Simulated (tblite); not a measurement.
# Run report: C5H12F2Si, geometry relaxation (part 1 of 3)

System: C5H12F2Si, SMILES CC(C)(C)[SiH2]C(F)F.
Method: GFN2-xTB geometry optimisation, gas phase (tblite 0.8.0).

It belongs to a series of runs on one base structure; here: H on Si replaced by CHF2.

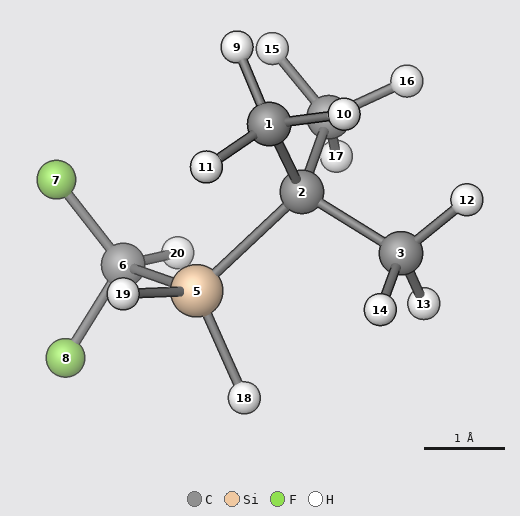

**Figure 1.** The starting structure (ball-and-stick view, seen at a tilt; atoms are numbered from 1 in the order of the input).

### Results in brief

| quantity | value |
| --- | --- |
| outcome | converged |
| total energy | −762.3334 eV |
| hardware | 1 CPU thread, shared host |
| wall time | 2.3 s |
| peak memory | 0.18 GiB |

### Input file
```
{"job": {"kind": "relax", "xc": "GFN2-xTB", "basis": "xTB"}, "charge": 0, "multiplicity": 1}
C     -1.351000    -0.864100     0.686800
C     -0.577500    -0.009000    -0.313500
C     -1.421900     1.171600    -0.701600
C     -0.354700    -0.843600    -1.538800
Si     0.966700     0.655000     0.467700
C      2.531900    -0.082200    -0.173600
F      2.669500    -1.365200     0.280800
F      3.584000     0.728300     0.279700
H     -1.125600    -1.933800     0.484800
H     -2.427900    -0.605200     0.512000
H     -1.021800    -0.599600     1.712600
H     -2.421100     0.862200    -1.096500
H     -0.859300     1.802000    -1.404100
H     -1.569800     1.798000     0.209900
H     -0.131000    -1.896400    -1.252600
H     -1.338900    -0.901300    -2.052800
H      0.376800    -0.420900    -2.239700
H      1.045600     2.111000     0.251500
H      0.847800     0.446400     1.923700
H      2.573100    -0.042600    -1.268600
```

The first line tells a small driver script what to run in tblite; the rest is the geometry in Å.

Launched with:
```bash
OMP_NUM_THREADS=1 python <driver script> task.json out
```

### Output
```
step      E/eV     max force
  0    -761.52384    2.308
  1    -761.75288    0.911
  2    -761.87230    0.618
  3    -761.94512    0.641
  4    -762.00894    0.519
  5    -762.03198    0.326
  6    -762.05225    0.355
  7    -762.06826    0.290
  8    -762.08101    0.287
  9    -762.09116    0.217
 10    -762.10056    0.240
 11    -762.10977    0.261
 12    -762.11854    0.189
 13    -762.12575    0.174
 14    -762.13234    0.204
 15    -762.14006    0.302
 16    -762.14820    0.301
 17    -762.15578    0.198
 18    -762.16279    0.172
 19    -762.16976    0.199
 20    -762.17717    0.214
 21    -762.18425    0.180
 22    -762.18999    0.145
 23    -762.19471    0.138
 24    -762.19896    0.167
 25    -762.20315    0.180
 26    -762.20776    0.143
 27    -762.21274    0.141
 28    -762.21813    0.149
 29    -762.22425    0.173
 30    -762.23123    0.218
 31    -762.23909    0.215
 32    -762.24370    0.335
 33    -762.25171    0.311
 34    -762.25738    0.221
 35    -762.26400    0.115
 36    -762.26560    0.103
 37    -762.26754    0.084
 38    -762.26893    0.112
 39    -762.27112    0.154
 40    -762.27351    0.159
 41    -762.27534    0.098
 42    -762.27634    0.061
 43    -762.27703    0.063
 44    -762.27778    0.085
 45    -762.27846    0.064
 46    -762.27897    0.049
 47    -762.27944    0.050
 48    -762.28007    0.102
 49    -762.28093    0.128
 50    -762.28184    0.101
 51    -762.28251    0.057
 52    -762.28298    0.051
 53    -762.28337    0.074
 54    -762.28387    0.079
 55    -762.28438    0.055
 56    -762.28477    0.047
 57    -762.28508    0.040
 58    -762.28534    0.043
 59    -762.28561    0.040
 60    -762.28597    0.056
 61    -762.28648    0.064
 62    -762.28719    0.086
 63    -762.28797    0.082
 64    -762.28858    0.052
 65    -762.28898    0.038
 66    -762.28929    0.040
 67    -762.28962    0.048
 68    -762.28996    0.038
 69    -762.29025    0.040
 70    -762.29051    0.036
 71    -762.29079    0.047
 72    -762.29110    0.048
 73    -762.29137    0.037
 74    -762.29158    0.039
 75    -762.29176    0.034
 76    -762.29199    0.039
 77    -762.29233    0.047
 78    -762.29276    0.049
 79    -762.29320    0.041
 80    -762.29357    0.055
 81    -762.29391    0.056
 82    -762.29436    0.051
 83    -762.29501    0.068
 84    -762.29592    0.083
 85    -762.29696    0.083
 86    -762.29796    0.067
 87    -762.29882    0.078
 88    -762.29969    0.087
 89    -762.30060    0.086
 90    -762.30169    0.093
 91    -762.30297    0.082
 92    -762.30407    0.092
 93    -762.30525    0.088
 94    -762.30645    0.073
 95    -762.30724    0.058
 96    -762.30790    0.060
 97    -762.30864    0.074
 98    -762.30986    0.098
 99    -762.31144    0.096
100    -762.31332    0.081
101    -762.31498    0.082
102    -762.31619    0.078
103    -762.31705    0.098
104    -762.31821    0.081
105    -762.31982    0.067
106    -762.32107    0.071
107    -762.32184    0.060
108    -762.32246    0.057
109    -762.32311    0.046
110    -762.32366    0.050
111    -762.32410    0.048
112    -762.32447    0.043
113    -762.32491    0.048
114    -762.32548    0.054
115    -762.32604    0.045
116    -762.32647    0.043
117    -762.32675    0.035
118    -762.32697    0.035
119    -762.32716    0.025
120    -762.32729    0.020
121    -762.32738    0.023
122    -762.32748    0.023
123    -762.32758    0.022
124    -762.32766    0.016
125    -762.32773    0.017
126    -762.32777    0.020
127    -762.32784    0.021
128    -762.32796    0.025
129    -762.32811    0.026
130    -762.32829    0.031
131    -762.32848    0.030
132    -762.32867    0.027
133    -762.32888    0.028
134    -762.32916    0.031
135    -762.32945    0.029
136    -762.32967    0.025
137    -762.32980    0.022
138    -762.32991    0.025
139    -762.33010    0.038
140    -762.33035    0.042
141    -762.33058    0.031
142    -762.33072    0.023
143    -762.33081    0.019
144    -762.33089    0.026
145    -762.33099    0.029
146    -762.33115    0.022
147    -762.33125    0.019
148    -762.33134    0.021
149    -762.33143    0.018
150    -762.33150    0.017
151    -762.33154    0.014
152    -762.33158    0.015
153    -762.33164    0.017
154    -762.33171    0.024
155    -762.33180    0.019
156    -762.33188    0.024
157    -762.33198    0.021
158    -762.33211    0.025
159    -762.33224    0.029
160    -762.33236    0.024
161    -762.33248    0.022
162    -762.33259    0.023
163    -762.33273    0.026
164    -762.33283    0.030
165    -762.33295    0.023
166    -762.33304    0.025
167    -762.33310    0.020
168    -762.33314    0.022
169    -762.33318    0.015
170    -762.33324    0.015
171    -762.33328    0.016
172    -762.33333    0.013
173    -762.33335    0.011
174    -762.33338    0.010
175    -762.33340    0.009
```

### Trajectory as extended XYZ (Å, eV, eV/Å), 24 of the 176 frames kept, from step=0 to step=175
```
20
Properties=species:S:1:pos:R:3:forces:R:3 step=0 energy=-761.52384
C    -1.3510   -0.8641    0.6868   -0.4230   0.0270   0.2000
C    -0.5775   -0.0090   -0.3135   -0.3880  -0.5770  -0.0370
C    -1.4219    1.1716   -0.7016   -0.5880   1.2490   0.4830
C    -0.3547   -0.8436   -1.5388   -0.6750  -1.1160  -0.9940
Si    0.9667    0.6550    0.4677   -0.6210   1.5300   1.6130
C     2.5319   -0.0822   -0.1736    1.2820   0.1560  -0.1470
F     2.6695   -1.3652    0.2808    0.5130   0.6040  -0.3290
F     3.5840    0.7283    0.2797   -0.4850  -1.1240  -0.2760
H    -1.1256   -1.9338    0.4848   -0.5240   0.7230   0.4910
H    -2.4279   -0.6052    0.5120    0.8310  -0.8040   0.6180
H    -1.0218   -0.5996    1.7126   -0.7850  -0.4040  -0.5340
H    -2.4211    0.8622   -1.0965    0.8870   0.4000   0.1390
H    -0.8593    1.8020   -1.4041   -0.5730  -0.2120  -0.0710
H    -1.5698    1.7980    0.2099   -0.2180  -0.3420  -0.6770
H    -0.1310   -1.8964   -1.2526    0.4150   0.7910  -0.4760
H    -1.3389   -0.9013   -2.0528    0.6070  -0.0520  -0.0690
H     0.3768   -0.4209   -2.2397   -0.2080  -0.3220   0.2240
H     1.0456    2.1110    0.2515    0.2050  -0.1030  -0.0680
H     0.8478    0.4464    1.9237    0.3040   0.0080  -0.1210
H     2.5731   -0.0426   -1.2686    0.4430  -0.4320   0.0320
20
Properties=species:S:1:pos:R:3:forces:R:3 step=8 energy=-762.08101
C    -1.3953   -0.8711    0.7065   -0.0410   0.0230  -0.0280
C    -0.6054   -0.0113   -0.3080   -0.1590  -0.0740  -0.0160
C    -1.4437    1.2170   -0.6932   -0.0920  -0.0230   0.0130
C    -0.3796   -0.8588   -1.5745    0.0160  -0.0190  -0.0110
Si    0.9620    0.7233    0.5366   -0.0840   0.0200   0.0370
C     2.5692   -0.0598   -0.1861    0.0840  -0.0120   0.0260
F     2.7397   -1.3356    0.2550    0.0020  -0.0520   0.0180
F     3.6477    0.6409    0.2696    0.0340  -0.0370  -0.0600
H    -1.1855   -1.9320    0.5548   -0.0150   0.1840   0.0890
H    -2.4702   -0.7186    0.5866    0.1280  -0.0690  -0.0350
H    -1.1380   -0.6241    1.7381   -0.1450  -0.0110  -0.1440
H    -2.4030    0.9113   -1.1126    0.0250   0.0190   0.0270
H    -0.9287    1.8251   -1.4396   -0.0670  -0.0730   0.1240
H    -1.6309    1.8297    0.1895   -0.0370  -0.0150  -0.1400
H    -0.0447   -1.8656   -1.3223    0.0370   0.1160   0.0300
H    -1.3205   -0.9500   -2.1269    0.1360  -0.0130   0.1230
H     0.3600   -0.4356   -2.2542   -0.0870   0.1580   0.0870
H     1.0958    2.1669    0.2439    0.0560  -0.2360   0.0680
H     0.9206    0.4527    1.9870    0.1440   0.0810  -0.2350
H     2.6454   -0.0938   -1.2822    0.0640   0.0320   0.0260
20
Properties=species:S:1:pos:R:3:forces:R:3 step=15 energy=-762.14006
C    -1.4321   -0.8667    0.7046   -0.0820  -0.0760   0.1040
C    -0.6410   -0.0071   -0.2982   -0.1250  -0.0600   0.0700
C    -1.4853    1.2111   -0.6925   -0.0420   0.0980  -0.0070
C    -0.3728   -0.8368   -1.5606   -0.0130  -0.0190  -0.0520
Si    0.9648    0.6839    0.5047    0.1020   0.1870   0.2140
C     2.5979   -0.0766   -0.1900    0.1450  -0.0840  -0.0670
F     2.7617   -1.3516    0.2558   -0.0190  -0.1150  -0.0170
F     3.6888    0.6081    0.2603   -0.1280   0.0640   0.0760
H    -1.1793   -1.9204    0.6032    0.0610   0.0440  -0.0040
H    -2.5079   -0.7723    0.5509    0.0820   0.0030  -0.1240
H    -1.2336   -0.5885    1.7376   -0.0300   0.1020  -0.0280
H    -2.4413    0.9095   -1.1244    0.0860  -0.0510   0.0420
H    -0.9588    1.8124   -1.4301   -0.0200   0.0190  -0.0370
H    -1.6889    1.8475    0.1675    0.0000  -0.0860   0.0030
H     0.0361   -1.8176   -1.3119    0.0310   0.1460  -0.0170
H    -1.3025   -0.9886   -2.1134    0.0660  -0.0310   0.0780
H     0.3278   -0.3293   -2.2223   -0.0450  -0.0010  -0.0320
H     1.1441    2.1181    0.2560   -0.0240   0.0280  -0.1050
H     1.0214    0.4772    1.9522   -0.0260  -0.1010   0.0120
H     2.6955   -0.1017   -1.2815   -0.0180  -0.0670  -0.1100
20
Properties=species:S:1:pos:R:3:forces:R:3 step=23 energy=-762.19471
C    -1.4615   -0.8468    0.7052    0.0000  -0.0570   0.0470
C    -0.6498    0.0205   -0.2644   -0.0830  -0.0430  -0.0580
C    -1.5180    1.2090   -0.6788   -0.0270   0.1310  -0.0100
C    -0.3517   -0.7831   -1.5305    0.0020  -0.0890  -0.1050
Si    0.9886    0.6734    0.5119    0.0410   0.0140   0.0210
C     2.6039   -0.1366   -0.2166    0.0270   0.0190  -0.0040
F     2.7851   -1.4151    0.2192   -0.0520   0.0420   0.0600
F     3.6511    0.5863    0.2846    0.0160  -0.0840   0.0050
H    -1.1175   -1.8771    0.6882    0.1000  -0.0180   0.0630
H    -2.5147   -0.8493    0.4228    0.0580  -0.0210  -0.0300
H    -1.3934   -0.4826    1.7269   -0.0360   0.0510   0.0090
H    -2.4527    0.8605   -1.1196    0.0360  -0.0050   0.0320
H    -1.0095    1.8155   -1.4218    0.0360   0.0900  -0.0320
H    -1.7588    1.8404    0.1708   -0.0080   0.0210   0.0720
H     0.1786   -1.7010   -1.2959    0.1150  -0.0310  -0.0040
H    -1.2725   -1.0559   -2.0427   -0.0750  -0.0040   0.0300
H     0.2473   -0.1938   -2.2204    0.0370  -0.0270  -0.0690
H     1.1808    2.0938    0.1835   -0.0020  -0.0630   0.0330
H     1.1079    0.4171    1.9501   -0.0680   0.0150  -0.0480
H     2.7518   -0.1647   -1.3049   -0.1160   0.0580  -0.0140
20
Properties=species:S:1:pos:R:3:forces:R:3 step=30 energy=-762.23123
C    -1.4451   -0.8375    0.7016   -0.0040  -0.0160  -0.0080
C    -0.6416    0.0320   -0.2762    0.0120   0.0180  -0.0230
C    -1.5127    1.2311   -0.6648   -0.0800   0.0130  -0.0240
C    -0.3382   -0.7789   -1.5415   -0.0020  -0.0290  -0.0340
Si    0.9820    0.6670    0.5139    0.2180  -0.0060  -0.0130
C     2.5898   -0.1556   -0.2134   -0.0870   0.0280   0.0320
F     2.7403   -1.4396    0.2225   -0.0270   0.0600  -0.0990
F     3.6605    0.5319    0.2868   -0.0370  -0.0730  -0.1060
H    -1.0068   -1.8302    0.7975    0.0060   0.0800  -0.0010
H    -2.4682   -0.9443    0.3385    0.0640  -0.1120  -0.0080
H    -1.4994   -0.3936    1.6957    0.0360   0.0420  -0.1020
H    -2.4377    0.8663   -1.1024   -0.1210   0.0200  -0.0860
H    -1.0334    1.8808   -1.3935    0.1010  -0.0730   0.0060
H    -1.7728    1.8378    0.1979    0.0500  -0.0350   0.1010
H     0.2883   -1.6408   -1.3184   -0.1130  -0.0480   0.0520
H    -1.2704   -1.1229   -1.9875    0.0410  -0.0680  -0.0310
H     0.1936   -0.1832   -2.2821   -0.0890   0.0910   0.0190
H     1.1954    2.0699    0.1638    0.0110   0.1190   0.0560
H     1.0765    0.3840    1.9408   -0.0390   0.0380   0.0990
H     2.6946   -0.1636   -1.3114    0.0590  -0.0490   0.1710
20
Properties=species:S:1:pos:R:3:forces:R:3 step=38 energy=-762.26893
C    -1.4136   -0.8297    0.6857   -0.0060  -0.0180   0.0190
C    -0.6344    0.0434   -0.3005    0.0140  -0.0170   0.0400
C    -1.5184    1.2426   -0.6563    0.0180  -0.0120  -0.0090
C    -0.3394   -0.7801   -1.5587   -0.0140   0.0140   0.0140
Si    0.9826    0.6872    0.5265    0.1020  -0.0220  -0.0420
C     2.5684   -0.1707   -0.2028   -0.0330  -0.0030  -0.0330
F     2.6711   -1.4675    0.2071   -0.0180   0.0360  -0.0100
F     3.6880    0.4583    0.2604   -0.0850  -0.0330   0.0150
H    -0.8816   -1.7493    0.9109    0.0730  -0.0190   0.0210
H    -2.3810   -1.0966    0.2643   -0.0290  -0.0280  -0.0220
H    -1.5877   -0.2930    1.6143   -0.0340  -0.0100   0.0500
H    -2.4509    0.9098   -1.1111    0.0260  -0.0120   0.0010
H    -1.0187    1.9097   -1.3541   -0.0020   0.0070  -0.0130
H    -1.7606    1.8057    0.2431   -0.0110   0.0160  -0.0450
H     0.3393   -1.6000   -1.3309    0.0050   0.0240  -0.0290
H    -1.2558   -1.2146   -1.9559   -0.0410   0.0560   0.0000
H     0.1029   -0.1582   -2.3343    0.0320  -0.0210  -0.0060
H     1.2180    2.0971    0.1992   -0.0130   0.0150   0.0640
H     1.0189    0.3919    1.9600   -0.0050   0.0580  -0.0260
H     2.6479   -0.1752   -1.2991    0.0210  -0.0320   0.0090
```

Hardware used: one thread of Arm Neoverse N1. The machine was shared with other jobs.
